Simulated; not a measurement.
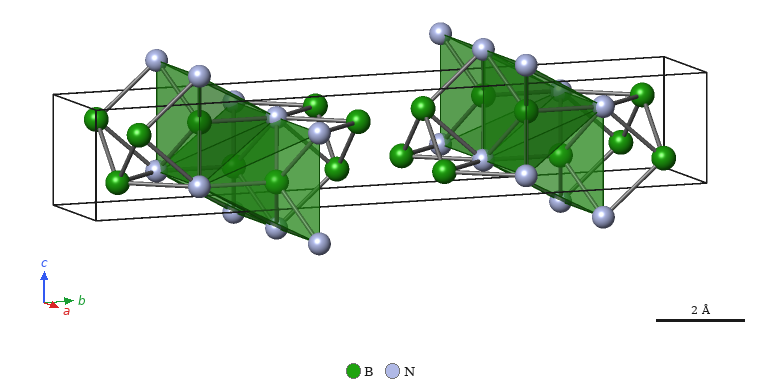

The structure as given in the input (polyhedral view of the cell 2 times as large as that of the calculation, set on its symmetry axes, seen slightly off an axis; polyhedra are completed across the faces of the cell).

# Single-point calculation of B3N

The run: single-point calculation of B3N (Cmcm, 8 atoms in the cell). Method and program: DFT PBE, scalar-relativistic, plane waves, PAW, spin-polarised.

The structure was made by swapping elements on the sites of another compound; it need not be a known phase. It belongs to a series of runs on one base structure; here: NdTe3 type (Cmcm, No. 63).

Output
```
basis.fft_grid_basis auto: the FFT boxes are laid along the combinations [[1, 1, 0], [0, 1, 0], [0, 0, 1]] of the cell's own vectors, 2.579, 7.645 and 2.555 Å long. The dense box has 18×54×18 points. Along the cell's own vectors, as sized, it would have 54×54×18, 3.00 times as many. Of the 8 symmetry operations that the crystal satisfies within crystal.symmetry.tolerance (time reversal apart; of a slab, those that keep its plane) the dense box along the cell's own vectors carries 8, and the one as laid loses 4 of those. basis.fft_grid_basis: typed keeps the cell's own vectors: state it where this run's energies or levels are differenced outside the engine with another run's, or held beside a run that keeps those vectors.
Engine: dft, aarch64-unknown-linux-gnu
Pseudopotentials: kind: paw
Pseudopotential: B, paw, valence charge 3, recommended cutoff 420 eV (normal), B.paw
Pseudopotential: N, paw, valence charge 5, recommended cutoff 420 eV (normal), N.paw
Functional definition: PBE
  parameter kappa = 0.804
  parameter beta = 0.06672455060314922
  exchange = pbe_x(kappa = kappa, mu = beta*pi^2/3)
  correlation = pbe_c(beta = beta)
Crystal: 8 atoms, lattice volume = 49.651 Å³
Basis set: ecut = 420 eV, 977 PW (Γ), FFT grids on a1+a2, a2, a3, exchange–correlation on 36×108×36 points (8 copies of the dense FFT grid, shifted against one another)
Bands: 23, of which v1, the nominal top of the filled ones, is band 14 counted from 1 (13 counted from 0)
Symmetry: 8 space group operations
Space group: Cmcm (ITA 63), of the structure as read, at distance tolerance 3.7e-5 Å
Magnetic group: BNS 63.457 (UNI 555), of the structure as read, at distance tolerance 3.7e-5 Å
k-points: 105 of 512
Non-local potential: B, projectors of the file, l = 0: 2, l = 1: 2, l = 2: 1
Non-local potential: N, projectors of the file, l = 0: 2, l = 1: 2, l = 2: 1
PAW form: soft (Blöchl's): semilocal exchange-correlation on the pseudo side does not see the compensation charge
PAW one-centre angular grid: B, 110 points (default); XC on 64 Gauss nodes
PAW one-centre angular grid: N, 110 points (default); XC on 64 Gauss nodes
Initial density: superposition of atomic densities (chi_scale 0.1, normalization cell, long waves 17 % of neutral atoms (reshape's long-wave potential 1.17 eV rms, cloud 1.55 Å wide))
Starting moments: Σ|m| = 2 μB on 2 of 8 sites
Initial wavefunctions: pseudopotential atomic-orbital guess
Functional: x = pbe(κ = 0.804, μ = 0.2195149727645171), c = pbe(β = 0.06672455060314922)
SCF iter   1: F=—  HF=-1693.067082 eV  |F-HF|=—  |Δ(HF+E_count)|=         —  Δρ=8.30e-2 (↑8.30e-2 ↓6.36e-2)  dr2=6.06e1  dr2_m=6.27e-1  M=0.341 μB ∫|m|=0.541 μB  β_m=0.30  ethr=3.10e-3  ⟨swp⟩=4.6  Hψ=20402  notcnv=0  defer=25
preconditioner: auto → Kerker (q_TF=auto, 2.480 Å⁻¹)  [metal: Δε(μ)=0.004 eV  Ē_g=12.387 eV  σ=0.100 eV  W_gap=0.02  n_scr=10 (ndim 8)  ℏωp=27.9 eV  f_vac=0.000  D(μ)=2.45/eV (n_scr^D=24)]
spin=Collinear: Kerker preconditioning applied to the charge; magnetization (m = ρ↑ − ρ↓) channel mixes plain (no charge-response kernel on spin).
SCF iter   2: F=—  HF=-1689.829352 eV  |F-HF|=—  |Δ(HF+E_count)|=    3.24e0  Δρ=5.68e-2 (↑5.68e-2 ↓4.72e-2)  dr2=2.83e1  dr2_m=4.02e-1  M=0.226 μB ∫|m|=0.415 μB  β_m=0.30  ethr=3.10e-3  ⟨swp⟩=2.2  Hψ=8185  notcnv=0  defer=624
SCF iter   3: F=—  HF=-1687.203655 eV  |F-HF|=—  |Δ(HF+E_count)|=    2.63e0  Δρ=2.93e-2 (↑2.37e-2 ↓2.93e-2)  dr2=2.90e-1  dr2_m=2.42e-1  M=0.182 μB ∫|m|=0.298 μB  β_m=0.30  ethr=3.10e-3  ⟨swp⟩=3.5  Hψ=12742  notcnv=0  defer=674
SCF iter   4: F=—  HF=-1687.224532 eV  |F-HF|=—  |Δ(HF+E_count)|=   2.09e-2  Δρ=2.00e-2 (↑1.87e-2 ↓2.00e-2)  dr2=2.13e-1  dr2_m=1.47e-1  M=0.133 μB ∫|m|=0.238 μB  β_m=0.30  ethr=1.03e-3  ⟨swp⟩=2.2  Hψ=7693  notcnv=0  defer=703
SCF iter   5: F=—  HF=-1687.234922 eV  |F-HF|=—  |Δ(HF+E_count)|=   1.04e-2  Δρ=1.50e-2 (↑1.50e-2 ↓1.33e-2)  dr2=9.68e-3  dr2_m=8.93e-2  M=0.097 μB ∫|m|=0.191 μB  β_m=0.30  ethr=7.61e-4  ⟨swp⟩=2.5  Hψ=6764  notcnv=0  defer=703
SCF iter   6: F=—  HF=-1687.257976 eV  |F-HF|=—  |Δ(HF+E_count)|=   2.31e-2  Δρ=1.11e-2 (↑1.11e-2 ↓1.07e-2)  dr2=8.45e-4  dr2_m=5.37e-2  M=0.070 μB ∫|m|=0.155 μB  β_m=0.30  ethr=3.46e-5  ⟨swp⟩=1.8  Hψ=5576  notcnv=0  defer=701
SCF iter   7: F=—  HF=-1687.272145 eV  |F-HF|=—  |Δ(HF+E_count)|=   1.42e-2  Δρ=8.65e-3 (↑8.26e-3 ↓8.65e-3)  dr2=5.39e-4  dr2_m=3.24e-2  M=0.051 μB ∫|m|=0.126 μB  β_m=0.30  ethr=3.02e-6  ⟨swp⟩=2.0  Hψ=6837  notcnv=0  defer=701
Mixer restart at iter 7: flushing history
spin-set hold released at iteration 7 (site moments contracting): the magnetisation degrees of freedom join the quasi-Newton model from the next iteration; the mixer history was flushed
SCF iter   8: F=—  HF=-1687.280611 eV  |F-HF|=—  |Δ(HF+E_count)|=   8.47e-3  Δρ=6.67e-3 (↑6.49e-3 ↓6.67e-3)  dr2=2.01e-4  dr2_m=1.97e-2  M=0.037 μB ∫|m|=0.102 μB  β_m=0.62  ethr=1.92e-6  ⟨swp⟩=2.1  Hψ=7115  notcnv=0  defer=698
SCF iter   9: F=—  HF=-1687.293459 eV  |F-HF|=—  |Δ(HF+E_count)|=   1.28e-2  Δρ=5.83e-4 (↑4.74e-4 ↓5.83e-4)  dr2=8.22e-6  dr2_m=1.26e-4  M=-0.004 μB ∫|m|=0.018 μB  β_m=0.77  ethr=7.18e-7  ⟨swp⟩=3.3  Hψ=9152  notcnv=0  defer=698
SCF iter  10: F=—  HF=-1687.293591 eV  |F-HF|=—  |Δ(HF+E_count)|=   1.32e-4  Δρ=1.83e-4 (↑1.83e-4 ↓1.42e-4)  dr2=3.46e-6  dr2_m=1.15e-5  M=-0.003 μB ∫|m|=0.007 μB  β_m=0.88  ethr=2.93e-8  ⟨swp⟩=2.2  Hψ=8677  notcnv=0  defer=695
SCF iter  11: F=—  HF=-1687.293609 eV  |F-HF|=—  |Δ(HF+E_count)|=   1.77e-5  Δρ=6.99e-5 (↑4.20e-5 ↓6.99e-5)  dr2=3.09e-6  dr2_m=7.74e-7  M=-0.001 μB ∫|m|=0.002 μB  β_m=0.84  ethr=1.24e-8  ⟨swp⟩=2.0  Hψ=7108  notcnv=0  defer=695
iter 12 did not close the SCF: its close was put off for a magnetic moment that had not settled (scf_convergence_deferred on its scf_iter line)
SCF iter  12: F=-1687.293610 eV  HF=-1687.293610 eV  |F-HF|=1.12e-7  |Δ(HF+E_count)|=   8.84e-7  Δρ=1.48e-5 (↑1.48e-5 ↓1.30e-5)  dr2=2.55e-8  dr2_m=8.26e-8  M=-0.000 μB ∫|m|=0.001 μB  β_m=0.92  ethr=3.57e-10  ⟨swp⟩=8.7  Hψ=24704  notcnv=0
iter 13 did not close the SCF: its close was put off for a magnetic moment that had not settled (scf_convergence_deferred on its scf_iter line)
SCF iter  13: F=-1687.293610 eV  HF=-1687.293610 eV  |F-HF|=1.60e-9  |Δ(HF+E_count)|=   2.04e-7  Δρ=3.14e-6 (↑2.48e-6 ↓3.14e-6)  dr2=3.61e-9  dr2_m=3.03e-9  M=-0.000 μB ∫|m|=0.000 μB  β_m=0.96  ethr=9.09e-11  ⟨swp⟩=2.1  Hψ=14871  notcnv=0
iter 14 did not close the SCF: its close was put off for a magnetic moment that had not settled (scf_convergence_deferred on its scf_iter line)
SCF iter  14: F=-1687.293610 eV  HF=-1687.293610 eV  |F-HF|=1.26e-10  |Δ(HF+E_count)|=   6.68e-9  Δρ=4.47e-7 (↑4.34e-7 ↓4.47e-7)  dr2=6.73e-12  dr2_m=8.71e-11  M=-0.000 μB ∫|m|=0.000 μB  β_m=0.98  ethr=1.29e-11  ⟨swp⟩=1.3  Hψ=13384  notcnv=0
SCF iter  15: F=-1687.293610 eV  HF=-1687.293610 eV  |F-HF|=5.23e-12  |Δ(HF+E_count)|=  1.95e-10  Δρ=8.47e-8 (↑8.47e-8 ↓8.20e-8)  dr2=1.25e-13  dr2_m=3.14e-12  M=-0.000 μB ∫|m|=0.000 μB  ethr=1.00e-12  ⟨swp⟩=1.0  Hψ=12339  notcnv=0
WARN: the starting moments were not kept: the SCF closed with an absolute magnetisation of 3.3e-6 μB, where they sum to 2 μB in size (2 sites). That is at most 0.1 of that sum. Measured as dr2_m measures the in/out step, that magnetisation stands 1.0e-12 eV from none, at or under the dr2_threshold of 1.0e-7 eV: it is no larger than a step whose dr2_m would equal this threshold. The system may hold no moment; this SCF shows only that its start led to no more than that. To try another start: raise the starting moments (crystal.atoms[].spin, magnetization.per_species, magnetization.initial_magnetization, or on a non-collinear deck that types none of these the spinor_matrix: blocks that start its atoms; where the total moment is fixed, keep their sum and leave initial_magnetization as it is; typed ones take the place of any that the run laid by itself, positive ones on a crystal's lanthanoids without a Hubbard term where scf.initial_density.shell_occupations: [] is typed) or, if the notice of its spin-set hold's release reads "site moments contracting" or "site moments show no strong build", lengthen the hold (scf.mixing.spin_hold: { on: { confirm: 4 } }). Each may lead to a state that holds a moment. A second SCF, from the converged charge density, with the starting moments and any scf.initial_density.shell_occupations laid on it anew, would have followed, and was not run: the deck does not ask for one (magnetization.retry_lost_moments is false, the default). To let it run, set magnetization.retry_lost_moments: true and run the deck again, where that key's refused combinations let it; where memory then withholds it, that run's warning says so.
SCF 1 converged in 15 iterations: F = -1687.293610 eV  dr2 = 1.25e-13
  greatest PAW one-centre occupation: 0.820 electrons in one spin orbital (limit 2), on the N atom at site 7 (counted from 0), in its partial waves of l = 0
```

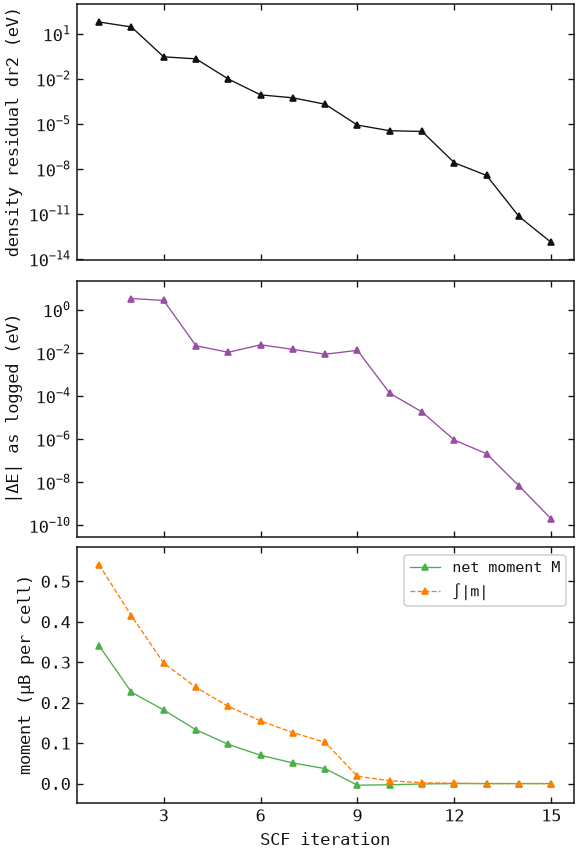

Convergence of the self-consistent field: density residual dr2, size of the energy change and magnetic moment against the SCF iteration. The residual falls at every step. The net moment goes from 0.3 to 0.0 μB per cell, and ∫|m| falls to zero.

```
SCF converged after 15 iterations
Magnetization: -0.0000 μB (14.0000 up, 14.0000 down)
Absolute magnetization: 0.0000 μB (∫|ρ↑−ρ↓|, with the PAW one-centre terms)
Spin contamination: 0.0000 ħ² per cell (⟨S²⟩ above its minimum at these occupations)
Per-site moments (μB) at R_I (Å): [(-2.4318218368036183e-8, 0.780036644570339), (-2.4318218396355297e-8, 0.780036644570339), (1.4617839152694077e-7, 0.74875186519642), (1.461783915378863e-7, 0.74875186519642), (-2.738116250907165e-7, 0.74875186519642), (-2.738116250367004e-7, 0.74875186519642), (-9.691053735430956e-9, 0.780036644570339), (-9.69105370735351e-9, 0.780036644570339)]
Free energy (F): -1687.293610 eV
Harris-Foulkes:  -1687.293610 eV  (|F-HF|=5.23e-12)
Internal energy: -1687.282837 eV  (E = F + TS)
E sigma→0 (E₀):  -1687.288223 eV
Entropy (-TS):   -0.010773 eV (-1.347 meV/atom)
Fermi energy:    13.493446 eV
--- Per-component energies (eV) ---
  E_band       = 133.169962
  E_kinetic    = 539.294258
  E_local      = -398.661878  (includes V_loc(G=0)·N_el)
  E_nonlocal   = 170.474379
  E_hartree    = 127.247965
  E_xc         = -312.275874
  E_vxc        = -381.274637  (∫ρ·V_xc dr)
  E_paw        = -723.130599  (= ΣΔE_a)
  E_vpaw       = -51.158239  (= ΣTr[D̂ρ^β])
  E_aug_tail   = 0.000154  (compensation charges beyond the density's cutoff)
  E_ewald      = -1090.231242
  E_smearing   = -0.010773  (= −TS)
  E_closure    = 0.000000  (closes the sum)
  Σ components = -1687.293610   (vs F -1687.293610, Δ=0.00e0)
--- Forces (eV/Å), atoms counted from 1 ---
  atom   1  B      0.00000000     0.51644980     0.00000000
  atom   2  B      0.00000000    -0.51644980     0.00000000
  atom   3  B      0.00000000     2.21325782     0.00000000
  atom   4  B      0.00000000    -2.21325782     0.00000000
  atom   5  B      0.00000000     2.49204263     0.00000000
  atom   6  B      0.00000000    -2.49204263     0.00000000
  atom   7  N      0.00000000    -4.78068799     0.00000000
  atom   8  N      0.00000000     4.78068799     0.00000000
  max |Σ_I F_I| component: 0.00e0 eV/Å
--- Stress (GPa, compression-positive) ---
        7.242797       0.000000       0.000000
        0.000000      47.534259       0.000000
        0.000000       0.000000      10.804500
  P = ⅓ Tr σ = 21.8605 GPa (218.605 kbar)
--- Band table (eV; the first three rows and the last of 210) ---
  k-point 0 ↑: bands = ["-8.5821", "-7.1940", "-2.4902", "1.8029", "2.1621", "7.2329", "7.4199", "8.2433", "8.6095", "9.9397", "11.6225", "12.5368", "12.8168", "12.9852", "13.5730", "14.4774", "14.6177", "17.6424", "18.2620", "18.7620", "19.5031", "19.8673", "19.9436"]
  k-point 1 ↑: bands = ["-8.3234", "-6.9548", "-2.2167", "1.9208", "2.4445", "5.9166", "6.8928", "7.4933", "8.4799", "9.4682", "11.5989", "12.3381", "13.1115", "13.1804", "13.8853", "13.9038", "15.3672", "17.1737", "18.4804", "19.3382", "19.4851", "19.5935", "20.1894"]
  k-point 2 ↑: bands = ["-7.5724", "-6.2885", "-1.4026", "1.7751", "3.0585", "3.8499", "4.3261", "7.4558", "8.2326", "9.1244", "10.8654", "10.9306", "13.3437", "13.9719", "14.7566", "14.8922", "15.6959", "16.4500", "18.2810", "18.5541", "19.5395", "19.6282", "19.6511"]
  k-point 104 ↓: bands = ["-5.4011", "-5.4011", "-0.4160", "-0.4160", "2.5341", "2.5341", "4.2170", "4.2170", "10.0661", "10.0661", "10.1072", "10.1072", "12.6347", "12.6347", "16.2766", "16.2766", "17.1315", "17.1315", "17.5321", "17.5321", "18.8414", "18.8414", "19.3445"]
--- Löwdin populations: 8 sites ---
  site symbol       q [e]    m [muB]
     0      B      2.7481    -0.0000
     1      B      2.7481    -0.0000
     2      B      2.9712     0.0000
     3      B      2.9712     0.0000
     4      B      2.9416    -0.0000
     5      B      2.9416    -0.0000
     6      N      5.2562    -0.0000
     7      N      5.2562    -0.0000
  spilling = 0.005923 (of n_electrons = 28.000000)
```

File populations.tsv
```
# site	symbol	l	j	q_up	q_dn
# orbitals = lowdin
# n_electrons = 28.000000
# spilling = 0.005923
0	B	0_2S	-	0.456753	0.456753
0	B	1_2P	-	0.917294	0.917294
1	B	0_2S	-	0.456753	0.456753
1	B	1_2P	-	0.917294	0.917294
2	B	0_2S	-	0.409092	0.409092
2	B	1_2P	-	1.076503	1.076502
3	B	0_2S	-	0.409092	0.409092
3	B	1_2P	-	1.076503	1.076502
4	B	0_2S	-	0.414617	0.414617
4	B	1_2P	-	1.056193	1.056194
5	B	0_2S	-	0.414617	0.414617
5	B	1_2P	-	1.056193	1.056194
6	N	0_2S	-	0.770014	0.770014
6	N	1_2P	-	1.858076	1.858077
7	N	0_2S	-	0.770014	0.770014
7	N	1_2P	-	1.858076	1.858077
```

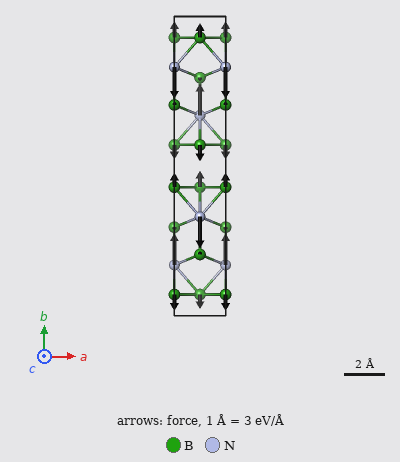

Forces on the atoms as black arrows (ball-and-stick view of the cell 2 times as large as that of the calculation, set on its symmetry axes, along the c axis). The largest act on N7, N8 (4.78 eV/Å); B5, B6 (2.49 eV/Å); B3, B4 (2.21 eV/Å). Atoms are counted from 1 in the order of the input and aren't labelled in the picture. The geometry is not a stationary point of this energy.

This output came from the following input.

The input
```yaml
crystal:
  lattice:
    - [1.2896464484, -7.5351446283, 0.0]
    - [1.2896464484, 7.5351446283, 0.0]
    - [0.0, 0.0, 2.5546835598]
  atoms:
    - { symbol: B, position: [0.29552, 0.70448, 0.75] }
    - { symbol: B, position: [0.70448, 0.29552, 0.25] }
    - { symbol: B, position: [0.57061, 0.42939, 0.75] }
    - { symbol: B, position: [0.42939, 0.57061, 0.25] }
    - { symbol: B, position: [0.07053, 0.92947, 0.25] }
    - { symbol: B, position: [0.92947, 0.07053, 0.75] }
    - { symbol: "N", position: [0.1693, 0.8307, 0.75], spin: 1.0 }
    - { symbol: "N", position: [0.8307, 0.1693, 0.25], spin: 1.0 }
basis:
  ecutwfc: 420
kpoints:
  mp_grid: { grid: [8, 8, 8] }
hamiltonian:
  xc: pbe
scf:
  occupations: { method: gaussian, width: 0.1 }
  lower_state_search: "off"
output:
  forces: true
  stress: true
  eigenvalues: true
  populations: true
magnetization:
  spin_polarized: true
```

Launched with:
```bash
dft run input.yaml --threads 1 --pin off --max-ram 2560MiB --backend cpu --events-out ev --progress --plain --runs-dir out
```

Results in brief

```csv
quantity,value
outcome,converged
space group (tolerance 0.01 Å),Cmcm (63)
electrons treated,28
free energy,−1687.2936 eV
Fermi energy,13.493 eV
gap on the k-point mesh,none (metallic)
net moment of the cell,0.00 μB
integrated absolute moment,0.00 μB
pressure,21.86 GPa
largest force (length of the vector),4.781 eV/Å
hardware,"1 thread of Arm Neoverse V1, 24 GiB of memory available, shared host"
wall time,31 s
peak memory,0.42 GiB
```

Warnings of the run: some starting moments were not kept.
